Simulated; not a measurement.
# Hf3ZrTe8: further runs on a relaxed guess

Aim: for this structure of Hf3ZrTe8, see whether it has a gap, which orbitals make up the states near it and how charge is shared, tighten the relaxation and test it by its phonons.

Method: DFT PBE, scalar-relativistic, plane waves, PAW.

1 further run of the same task is left out (set aside as unsound or not needed). Runs told in other sessions of the task aren't counted.

### Step 1. The system as given

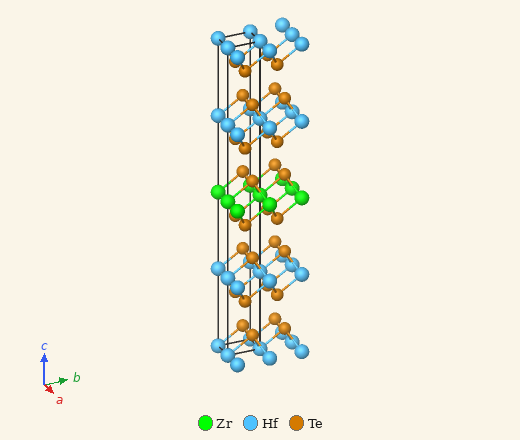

The starting structure, seen slightly off an axis (zirconium green, hafnium blue, tellurium orange). 2×2×1 cells are drawn. Atoms on the faces are drawn again on the opposite ones.

Structure file:

```cif
data_structure
_symmetry_space_group_name_H-M 'P 1'
_symmetry_Int_Tables_number 1
_cell_length_a 3.9753
_cell_length_b 3.9753
_cell_length_c 28.6240
_cell_angle_alpha 90.000
_cell_angle_beta 90.000
_cell_angle_gamma 120.000
_cell_volume 391.75
loop_
_atom_site_label
_atom_site_type_symbol
_atom_site_fract_x
_atom_site_fract_y
_atom_site_fract_z
_atom_site_occupancy
Zr1 Zr 0.00000 0.00000 0.50000 1
Hf1 Hf 0.00000 0.00000 0.74885 1
Hf2 Hf 0.00000 0.00000 0.00000 1
Hf3 Hf 0.00000 0.00000 0.25115 1
Te1 Te 0.33333 0.66667 0.81084 1
Te2 Te 0.33333 0.66667 0.06196 1
Te3 Te 0.33333 0.66667 0.31308 1
Te4 Te 0.33333 0.66667 0.56290 1
Te5 Te 0.66667 0.33333 0.93804 1
Te6 Te 0.66667 0.33333 0.18916 1
Te7 Te 0.66667 0.33333 0.43710 1
Te8 Te 0.66667 0.33333 0.68692 1
```

It is the end of an earlier relaxation with the same method, from a generated guess; it is a trial structure. At a tolerance of 0.05 Å it has space group P-3m1 (No. 164); it has 32.65 Å³/atom, an uncorrected energy of -0.84 eV/atom over the elements.

### Step 2. Bands, states and charges

Input file input.yaml:

```yaml
crystal:
  lattice:
    - [3.9753494177, 0.0, 0.0]
    - [-1.9876747089, 3.4427535847, 0.0]
    - [0.0, 0.0, 28.6239615]
  atoms:
    - { symbol: Zr, position: [0.0, 0.0, 0.5] }
    - { symbol: Hf, position: [0.0, 0.0, 0.748851] }
    - { symbol: Hf, position: [0.0, 0.0, 0.0] }
    - { symbol: Hf, position: [0.0, 0.0, 0.251149] }
    - { symbol: Te, position: [0.3333333333, 0.6666666667, 0.810836] }
    - { symbol: Te, position: [0.3333333333, 0.6666666667, 0.061957] }
    - { symbol: Te, position: [0.3333333333, 0.6666666667, 0.313081] }
    - { symbol: Te, position: [0.3333333333, 0.6666666667, 0.562901] }
    - { symbol: Te, position: [0.6666666667, 0.3333333333, 0.938043] }
    - { symbol: Te, position: [0.6666666667, 0.3333333333, 0.189164] }
    - { symbol: Te, position: [0.6666666667, 0.3333333333, 0.437099] }
    - { symbol: Te, position: [0.6666666667, 0.3333333333, 0.686919] }
basis:
  ecutwfc: 420
kpoints:
  mp_grid: { grid: [12, 12, 2] }
  band_path:
    path:
      - [[0.0, 0.0, 0.0], [0.5, 0.0, 0.0], [0.33333333, 0.33333333, 0.0], [0.0, 0.0, 0.0], [0.0, 0.0, 0.5], [0.5, 0.0, 0.5], [0.33333333, 0.33333333, 0.5], [0.0, 0.0, 0.5]]
      - [[0.5, 0.0, 0.5], [0.5, 0.0, 0.0]]
      - [[0.33333333, 0.33333333, 0.5], [0.33333333, 0.33333333, 0.0]]
    npoints: 10
hamiltonian:
  xc: pbe
scf:
  occupations: { method: gaussian, width: 0.1 }
  n_extra_bands: 30
output:
  forces: true
  stress: true
  eigenvalues: true
  populations: true
  dos: { projected: true, de: 0.02, nscf_kmesh: { grid: [15, 15, 3] } }
  bader: false
  write_density: true
  write_potential: true
  elf: true
  volumetric_format: npy
```

Command:

```
$ dft run input.yaml --threads 4 --pin off --max-ram 8192MiB --backend cpu --events-out ev --progress --plain --runs-dir out
```

Standard output:

```text
Warning: RAYON_NUM_THREADS=4 ignored (pool sized by the plan → 4); use --threads N
scf.n_extra_bands = 30 over 109 filled bands (N_el = 218.0): the run solves 139 bands
Engine: dft, aarch64-unknown-linux-gnu
Pseudopotentials: kind: paw
Pseudopotential: Zr, paw, valence charge 12, recommended cutoff 420 eV (normal), Zr.paw
Pseudopotential: Hf, paw, valence charge 26, recommended cutoff 420 eV (normal), Hf.paw
Pseudopotential: Te, paw, valence charge 16, recommended cutoff 420 eV (normal), Te.paw
Functional definition: PBE
  parameter kappa = 0.804
  parameter beta = 0.06672455060314922
  exchange = pbe_x(kappa = kappa, mu = beta*pi^2/3)
  correlation = pbe_c(beta = beta)
Crystal: 12 atoms, lattice volume = 391.752 Å³
Basis set: ecut = 420 eV, 7739 PW (Γ), exchange–correlation on 54×54×384 points (8 copies of the dense FFT grid, shifted against one another)
Bands: 139, of which v1, the nominal top of the filled ones, is band 109 counted from 1 (108 counted from 0)
Symmetry: 12 space group operations
Space group: P-3m1 (ITA 164), of the structure as read, at distance tolerance 7.3e-5 Å
k-points: 38 of 288
Non-local potential: Zr, projectors of the file, l = 0: 3, l = 1: 2, l = 2: 2, l = 3: 2
Non-local potential: Hf, projectors of the file, l = 0: 3, l = 1: 2, l = 2: 2, l = 3: 3
Non-local potential: Te, projectors of the file, l = 0: 2, l = 1: 2, l = 2: 2, l = 3: 2
PAW form: soft (Blöchl's): semilocal exchange-correlation on the pseudo side does not see the compensation charge
PAW one-centre angular grid: Zr, 590 points (default); XC on 64 Gauss nodes
PAW one-centre angular grid: Hf, 590 points (default); XC on 64 Gauss nodes
PAW one-centre angular grid: Te, 590 points (default); XC on 64 Gauss nodes
Initial density: superposition of atomic densities (neutral atoms: chi_scale 0, normalization atom), corrected by the library's trained network
Initial wavefunctions: pseudopotential atomic-orbital guess
Functional: x = pbe(κ = 0.804, μ = 0.2195149727645171), c = pbe(β = 0.06672455060314922)
SCF iter   1: F=—  HF=-107197.705807 eV  |F-HF|=—  |Δ(HF+E_count)|=         —  Δρ=1.31e-3  dr2=1.48e-2  ethr=1.77e-3  ⟨swp⟩=5.8  Hψ=18959  notcnv=0  defer=135
preconditioner: auto → LDOS  [metal: Δε(μ)=0.020 eV  Ē_g=11.424 eV  σ=0.100 eV  W_gap=0.11  n_scr=112 (ndim 8)  ℏωp=19.3 eV  f_vac=0.101  D(μ)=3.44/eV (n_scr^D=10)  β→1.0]
SCF iter   2: F=—  HF=-107197.710135 eV  |F-HF|=—  |Δ(HF+E_count)|=   4.33e-3  Δρ=6.27e-4  dr2=8.15e-3  ethr=6.77e-6  ⟨swp⟩=2.1  Hψ=9599  notcnv=0  defer=205
SCF iter   3: F=—  HF=-107197.709226 eV  |F-HF|=—  |Δ(HF+E_count)|=   9.08e-4  Δρ=3.74e-4  dr2=2.79e-3  ethr=3.74e-6  ⟨swp⟩=2.0  Hψ=7708  notcnv=0  defer=205
SCF iter   4: F=—  HF=-107197.708845 eV  |F-HF|=—  |Δ(HF+E_count)|=   3.82e-4  Δρ=1.10e-4  dr2=2.69e-4  ethr=1.28e-6  ⟨swp⟩=2.0  Hψ=5341  notcnv=0  defer=205
SCF iter   5: F=—  HF=-107197.708809 eV  |F-HF|=—  |Δ(HF+E_count)|=   3.55e-5  Δρ=2.66e-5  dr2=1.60e-5  ethr=1.24e-7  ⟨swp⟩=2.0  Hψ=5338  notcnv=0  defer=205
SCF iter   6: F=—  HF=-107197.708961 eV  |F-HF|=—  |Δ(HF+E_count)|=   1.52e-4  Δρ=6.03e-6  dr2=4.38e-7  ethr=7.35e-9  ⟨swp⟩=2.0  Hψ=5399  notcnv=0  defer=205
SCF iter   7: F=-107197.708961 eV  HF=-107197.708961 eV  |F-HF|=3.39e-9  |Δ(HF+E_count)|=   2.25e-8  Δρ=1.74e-6  dr2=1.52e-8  ethr=4.59e-11  ⟨swp⟩=15.6  Hψ=37736  notcnv=0
SCF 1 converged in 7 iterations: F = -107197.708961 eV  dr2 = 1.52e-8
NSCF: frozen V_eff on 93 k-points
NSCF: frozen V_eff on 73 k-points
SCF converged after 7 iterations
Free energy (F): -107197.708961 eV
Harris-Foulkes:  -107197.708961 eV  (|F-HF|=3.39e-9)
Internal energy: -107197.691974 eV  (E = F + TS)
E sigma→0 (E₀):  -107197.700468 eV
Entropy (-TS):   -0.016988 eV (-1.416 meV/atom)
Fermi energy:    9.725977 eV
--- Per-component energies (eV) ---
  E_band       = -2834.274601
  E_kinetic    = 3034.029120
  E_local      = -40354.918622  (includes V_loc(G=0)·N_el)
  E_nonlocal   = -6134.578004
  E_hartree    = 20641.669169
  E_xc         = -2051.945254
  E_vxc        = -1817.206613  (∫ρ·V_xc dr)
  E_paw        = -61033.404376  (= ΣΔE_a)
  E_vpaw       = 1155.052690  (= ΣTr[D̂ρ^β])
  E_aug_tail   = -0.001510  (compensation charges beyond the density's cutoff)
  E_ewald      = -21298.542496
  E_smearing   = -0.016988  (= −TS)
  E_closure    = -0.000000  (closes the sum)
  Σ components = -107197.708961   (vs F -107197.708961, Δ=0.00e0)
--- Forces (eV/Å), atoms counted from 1 ---
  atom   1  Zr     0.00000000     0.00000000     0.00000000
  atom   2  Hf    -0.00000000    -0.00000000    -0.00061190
  atom   3  Hf     0.00000000     0.00000000     0.00000000
  atom   4  Hf     0.00000000     0.00000000     0.00061190
  atom   5  Te     0.00000000     0.00000000    -0.00721798
  atom   6  Te     0.00000000     0.00000000    -0.00713877
  atom   7  Te     0.00000000     0.00000000    -0.00663529
  atom   8  Te     0.00000000     0.00000000    -0.00262781
  atom   9  Te    -0.00000000    -0.00000000     0.00713877
  atom  10  Te    -0.00000000    -0.00000000     0.00721798
  atom  11  Te    -0.00000000    -0.00000000     0.00262781
  atom  12  Te    -0.00000000    -0.00000000     0.00663529
  max |Σ_I F_I| component: 5.20e-18 eV/Å
--- Stress (GPa, compression-positive) ---
       -0.020517      -0.000000       0.000000
       -0.000000      -0.020517      -0.000000
        0.000000      -0.000000      -0.014960
  P = ⅓ Tr σ = -0.0187 GPa (-0.187 kbar)
--- Band table (eV; the first three rows and the last of 38) ---
  k-point 0: bands = ["-53.2336", "-53.2294", "-53.2294", "-39.9163", "-26.6431", "-26.6431", "-26.6431", "-26.6431", "-26.6418", "-26.6418", "-26.6385", "-26.6385", "-26.6358", "-26.6358", "-26.6358", "-26.6358", "-26.6249", "-26.6249", "-26.6249", "-26.6249", "-26.6221", "-26.6221", "-26.6214", "-26.6214", "-26.6179", "-26.6179", "-26.6179", "-26.6179", "-26.6163", "-26.6163", "-26.6127", "-26.6121", "-26.6085", "-26.6085", "-26.5702", "-26.5702", "-26.5688", "-26.5688", "-26.5509", "-26.5509", "-26.5502", "-26.5502", "-26.5402", "-26.5396", "-21.8358", "-21.8353", "-21.8353", "-21.8323", "-21.8323", "-21.8310", "-21.8310", "-21.8310", "-21.8310", "-17.9208", "-17.8882", "-17.8882", "-3.2292", "-3.2250", "-3.2250", "-3.2069", "-3.2052", "-3.2026", "-3.2026", "-3.2011", "-3.2011", "-3.1923", "-3.1923", "-3.1883", "-3.1883", "-3.1883", "-3.1883", "-3.1867", "-3.1867", "-3.1827", "-3.1827", "-3.1827", "-3.1827", "-2.2696", "-2.2144", "-2.1604", "-1.8622", "-1.3395", "-1.2015", "-1.1657", "-1.0134", "4.8580", "5.1742", "5.3332", "5.8960", "7.5104", "7.6662", "7.6662", "7.6786", "7.6786", "7.6867", "7.6867", "7.7750", "7.7750", "8.4142", "8.4256", "9.3999", "9.9870", "9.9870", "10.0342", "10.0342", "10.0608", "10.0608", "10.1572", "10.1572", "10.4459", "10.4459", "10.4736", "10.6423", "10.6423", "10.6484", "10.6484", "10.6507", "10.6507", "10.8377", "10.8875", "11.0102", "13.4509", "13.4509", "13.7277", "13.7277", "13.8026", "13.8026", "13.8949", "13.9119", "13.9119", "14.2227", "14.2775", "14.3169", "14.4867", "14.6629", "14.8328", "15.7544", "17.0954", "17.0954"]
[... 3 lines left out ...]
--- Löwdin populations: 12 sites ---
  site symbol       q [e]
     0     Zr     11.5451
     1     Hf     25.5595
     2     Hf     25.5592
     3     Hf     25.5595
     4     Te     16.1403
     5     Te     16.1398
     6     Te     16.1327
     7     Te     16.1606
     8     Te     16.1398
     9     Te     16.1403
    10     Te     16.1606
    11     Te     16.1327
  spilling = 0.002890 (of n_electrons = 218.000000)
```

Wall time 3.1 min (4 threads of Arm Neoverse V1, shared host); peak memory 3.5 GiB.

Per atom:

| atom | Löwdin electrons |
| --- | --- |
| Zr1 | 11.55 |
| Hf2 | 25.56 |
| Hf3 | 25.56 |
| Hf4 | 25.56 |
| Te5 | 16.14 |
| Te6 | 16.14 |
| Te7 | 16.13 |
| Te8 | 16.16 |
| Te9 | 16.14 |
| Te10 | 16.14 |
| Te11 | 16.16 |
| Te12 | 16.13 |

The Löwdin counts miss 0.63 of the 218 electrons, which the atomic orbitals do not span, so they are no charges.

bands.tsv at the labelled points (eV, zero at the Fermi level; the bands nearest the Fermi level):

```tsv
point	band 106	band 107	band 108	band 109	band 110	band 111	band 112	band 113
Γ	0.34	0.34	0.43	0.43	0.72	0.72	0.75	0.92
M	-1.16	-1.07	-1.02	-0.84	-0.13	0.00	0.03	0.09
K	-2.15	-2.15	-2.02	-2.02	1.49	1.51	1.53	1.55
Γ	0.34	0.34	0.43	0.43	0.72	0.72	0.75	0.92
A	0.35	0.35	0.43	0.43	0.72	0.72	0.88	0.92
L	-1.15	-1.10	-1.01	-0.84	-0.10	-0.05	0.07	0.08
H	-2.09	-2.09	-2.05	-2.05	1.50	1.50	1.53	1.55
A	0.35	0.35	0.43	0.43	0.72	0.72	0.88	0.92
L	-1.15	-1.10	-1.01	-0.84	-0.10	-0.05	0.07	0.08
M	-1.16	-1.07	-1.02	-0.84	-0.13	0.00	0.03	0.09
H	-2.09	-2.09	-2.05	-2.05	1.50	1.50	1.53	1.55
K	-2.15	-2.15	-2.02	-2.02	1.49	1.51	1.53	1.55
```

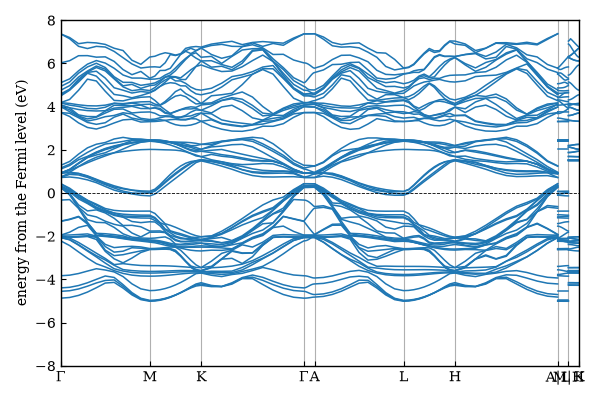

Bands along the path. Deeper bands lie below the window drawn.

Counts of states by energy window (eV from the Fermi level), total and by projection:

```csv
from,to,total,Zr 4d,Hf 5d,Te 5p
-5,-4,5.85,0.14,0.79,3.64
-4,-3,10.06,0.48,1.28,7.49
-3,-2,16.61,1.12,3.69,11.09
-2,-1,11.91,0.69,1.43,9.22
-1,0,3.46,0.25,0.46,2.64
0,1,6.38,1.31,3.46,1.26
1,2,8.44,2.02,4.01,2.04
2,3,9.77,1.52,6.14,1.27
3,4,11.81,1.48,3.99,3.78
4,5,7.25,0.27,1.73,1.81
```

The solved bands begin to run out at 5.8 eV, so nothing above is shown.

A further 170 or so states lie below the table's range.

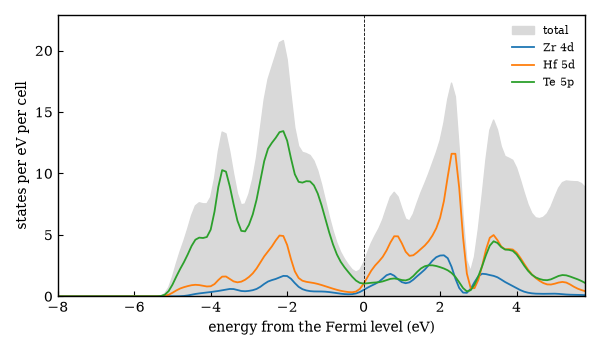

Total and projected density of states, smoothed over about 0.40 eV.

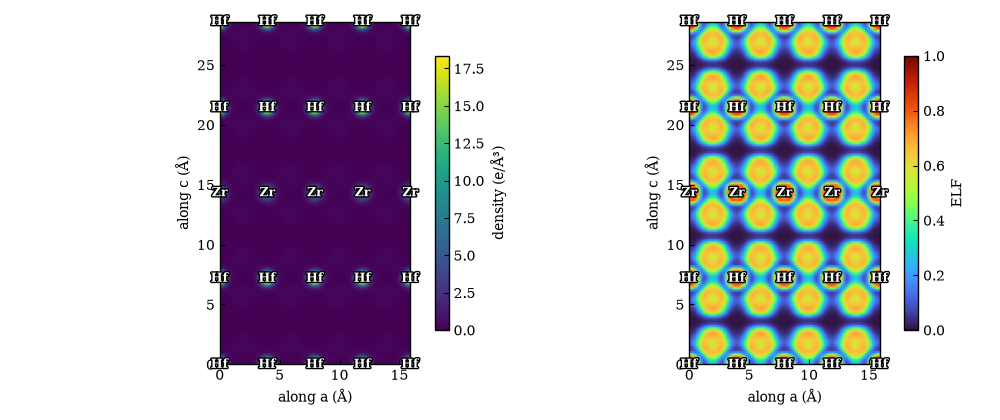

Density (left) and ELF (right) in a lattice plane of the grid's cell (edges 3.98 and 28.62 Å, at 0.000 of the third edge), which holds Zr and Hf. Only atoms in the plane are labelled; the density scale stops at 18.35 e/Å³. Both are smooth fields of the valence electrons: close to the nuclei they are not physical.

The highest ELF values outside the cores: 0.80 beside Te, off the lines to its neighbours, 1.4 Å from Te; 0.72 on the Te–Hf line, 1.3 Å from Te; 0.71 on the Te–Zr line, 1.3 Å from Te.

(Continued in part 2 of 3.)
